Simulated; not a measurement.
The Pu⁹⁺ ion; electrons: [Xe] 4f14 5d10 5f3 6s2 6p2. Computed with the in-house radial solver: scalar-relativistic Kohn-Sham, r2SCAN, spin-unpolarised, spherical densities, finite nucleus.

```
Z 94
configuration [Hg] 5f3 6p2
relativity scalar-relativistic
functional r2scan,r2scan
spin unpolarised
nucleus finite rms 5.8948 fm
c 137.035999084
```

Wanted: the number of electrons inside radius r (solid) and the radial density 4πr²ρ (dashed).

The count levels off at 85 electrons. Half of them lie within 0.303 bohr, 90 % within 0.991 bohr and 99 % within 1.82 bohr. The radial density has minima at 0.0167, 0.0726 and 0.202 bohr, where the count stands at 1.8, 10.8 and 30.1; these part the shells that the density resolves.

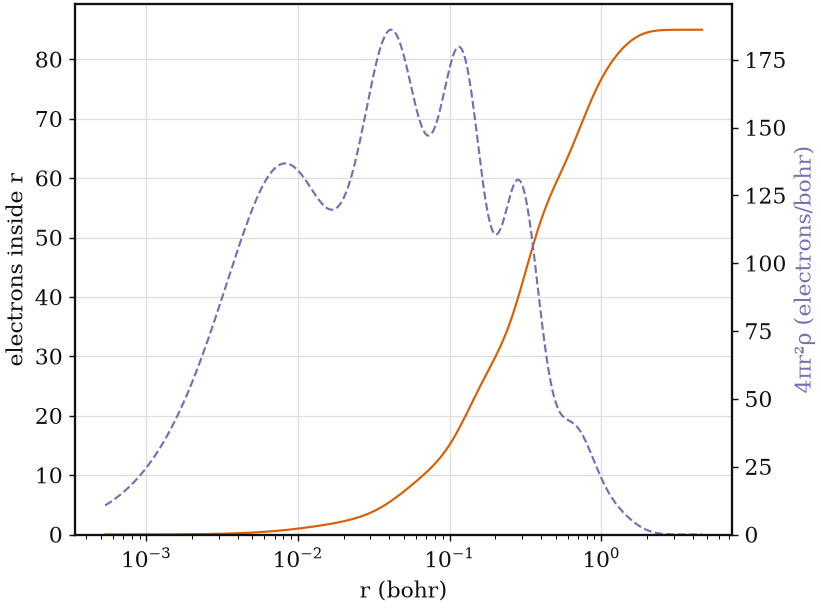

Cost: the run behind this took 0.21 s on one thread (processor not recorded).
